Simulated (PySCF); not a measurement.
**C$_{7}$H$_{11}$N: NMR shielding calculation**

System: C$_{7}$H$_{11}$N, SMILES N#CC1CCCCC1.
Method: GIAO PBE0/pcSseg-1 NMR shielding, non-relativistic, IEF-PCM acetone (PySCF 2.14.0).

The geometry comes from this level: PBE0-D3(BJ)/def2-SVP. Figures and captions count atoms from 1; the log counts them from 0 in places.

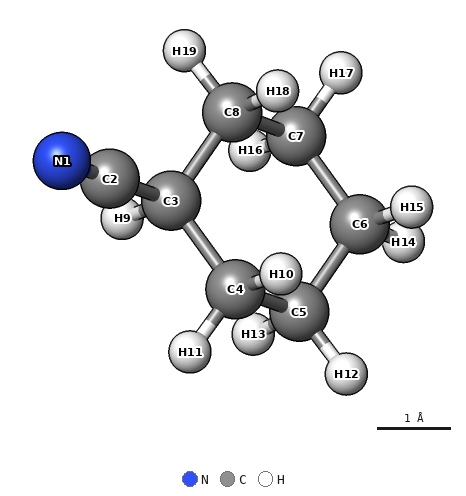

**Figure 1.** The structure as given in the input (ball-and-stick view, seen at a tilt; atoms are numbered from 1 in the order of the input). Bond lengths as drawn: C–C 1.46 to 1.54 Å, C–H 1.10 to 1.11 Å and C–N 1.16 Å.

Input file:
```
{"job": {"xc": "PBE0", "basis": "pcSseg-1", "solvent": "acetone", "kind": "nmr", "pop": false}, "charge": 0, "multiplicity": 1}
N      3.619034     0.036822    -1.018907
C      2.577628     0.020875    -0.513806
C      1.253574     0.001132     0.102762
C      0.471038    -1.259137    -0.297484
C     -0.907859    -1.270553     0.351237
C     -1.693566    -0.004765     0.027407
C     -0.914508     1.246290     0.418086
C      0.464343     1.276634    -0.230143
H      1.416983    -0.027427     1.196113
H      0.369918    -1.274375    -1.396516
H      1.043961    -2.157572    -0.021048
H     -1.462977    -2.164815     0.026459
H     -0.792405    -1.358716     1.446690
H     -2.671651    -0.020826     0.533950
H     -1.904808     0.023491    -1.056625
H     -0.799508     1.276974     1.516698
H     -1.474383     2.153551     0.141008
H      0.362814     1.349475    -1.326830
H      1.032569     2.162193     0.093488
```

The first line tells a small driver script what to run in PySCF; the rest is the geometry in Å.

Run on 1 CPU thread, shared host.

Command:
```bash
OMP_NUM_THREADS=1 python <driver script> task.json out
```

Output:
```
coarse grid: 15488 points
cycle   1  E = -327.5882374535  dE =  8.888e-01  |g| = 4.693e-01  |ddm| = 3.870e+00
cycle   2  E = -327.5047739474  dE =  8.346e-02  |g| = 7.916e-01  |ddm| = 1.060e+00
cycle   3  E = -327.6395849916  dE = -1.348e-01  |g| = 1.368e-01  |ddm| = 6.478e-01
cycle   4  E = -327.6435612373  dE = -3.976e-03  |g| = 4.483e-02  |ddm| = 1.247e-01
cycle   5  E = -327.6440110382  dE = -4.498e-04  |g| = 8.363e-03  |ddm| = 4.274e-02
cycle   6  E = -327.6440271512  dE = -1.611e-05  |g| = 1.526e-03  |ddm| = 9.325e-03
cycle   7  E = -327.6440276745  dE = -5.233e-07  |g| = 3.644e-04  |ddm| = 1.536e-03
final grid: 148544 points
cycle   8  E = -327.6924770334  dE = -4.903e-05  |g| = 7.862e-03  |ddm| = 3.439e-02
cycle   9  E = -327.6924703936  dE =  6.640e-06  |g| = 9.509e-03  |ddm| = 1.488e-02
cycle  10  E = -327.6924932667  dE = -2.287e-05  |g| = 6.873e-04  |ddm| = 8.058e-03
cycle  11  E = -327.6924933743  dE = -1.077e-07  |g| = 1.327e-04  |ddm| = 8.179e-04
cycle  12  E = -327.6924933759  dE = -1.561e-09  |g| = 1.100e-04  |ddm| = 1.877e-04
cycle  13  E = -327.6924933783  dE = -2.404e-09  |g| = 3.140e-05  |ddm| = 9.156e-05
cycle  14  E = -327.6924933785  dE = -2.129e-10  |g| = 3.587e-06  |ddm| = 2.309e-05
```

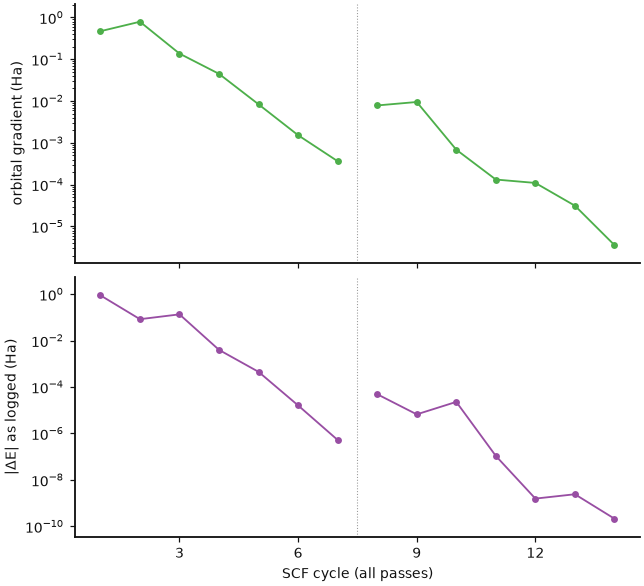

**Figure 2.** Convergence of the self-consistent field: orbital gradient and size of the energy change against the SCF cycle. The dotted line marks the change from a coarse to the final integration grid. The first 7 cycles use a coarse grid, the final grid takes over at cycle 8, and the field converges after 14 cycles in all.

```
converged SCF energy = -327.6924933785

GIAO shielding tensors (ppm)
atom      isotropic    diamagn.    paramagn.     s11        s22        s33       span
  0 N      -12.893     342.240    -355.132   -167.929   -165.646    294.897    462.826
  1 C       50.858     258.440    -207.582    -74.732    -67.331    294.635    369.367
  2 C      156.002     248.004     -92.002    145.631    153.758    168.615     22.983
  3 C      153.031     246.172     -93.141    147.075    151.832    160.188     13.113
  4 C      157.433     245.757     -88.324    154.270    158.880    159.148      4.878
  5 C      157.725     246.361     -88.637    153.396    157.954    161.824      8.428
  6 C      157.433     245.755     -88.322    154.267    158.885    159.148      4.881
  7 C      153.037     246.170     -93.132    147.085    151.841    160.186     13.101
  8 H       28.962      29.233      -0.271     25.125     28.303     33.457      8.332
  9 H       29.897      30.272      -0.375     26.282     28.720     34.688      8.406
 10 H       29.363      29.273       0.090     24.394     28.184     35.509     11.115
 11 H       29.560      28.698       0.861     24.541     27.369     36.769     12.228
 12 H       30.029      29.730       0.299     26.123     28.068     35.895      9.772
 13 H       29.708      28.621       1.087     24.874     27.312     36.937     12.063
 14 H       30.097      29.808       0.289     26.562     27.883     35.846      9.284
 15 H       30.029      29.728       0.301     26.123     28.067     35.896      9.773
 16 H       29.560      28.697       0.863     24.542     27.368     36.770     12.228
 17 H       29.896      30.270      -0.373     26.282     28.720     34.688      8.406
 18 H       29.363      29.269       0.093     24.394     28.184     35.510     11.116
```

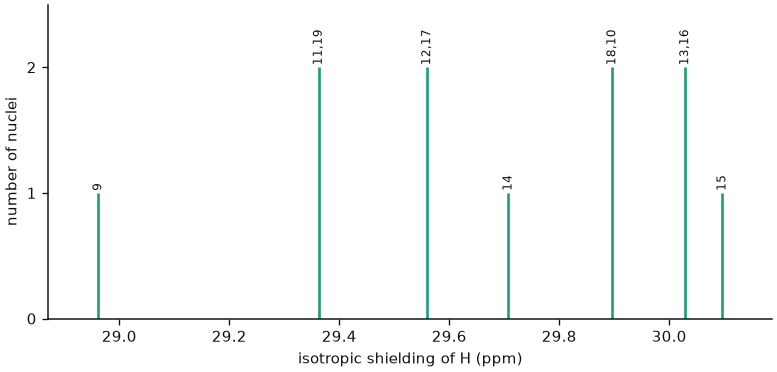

**Figure 3.** Isotropic shieldings of the hydrogen nuclei in this fixed geometry, labelled by atom number; shielding grows to the right, so chemical shift grows to the left. The least shielded is H9 (29.0 ppm), the most shielded H15 (30.1 ppm).

Key numbers:

| quantity | value |
| --- | --- |
| outcome | converged |
| total energy | −327.692493 hartree |
| HOMO | −8.62 eV |
| LUMO | 0.87 eV |
| dipole moment | 5.53 D |
| isotropic shielding, N | −12.9 ppm |
| isotropic shielding, C | 50.9 to 157.7 ppm |
| isotropic shielding, H | 29.0 to 30.1 ppm |
| wall time | 31 s |
| peak memory | 1 GiB |

Hardware: one thread of Arm Neoverse V1. The machine was shared with other jobs.
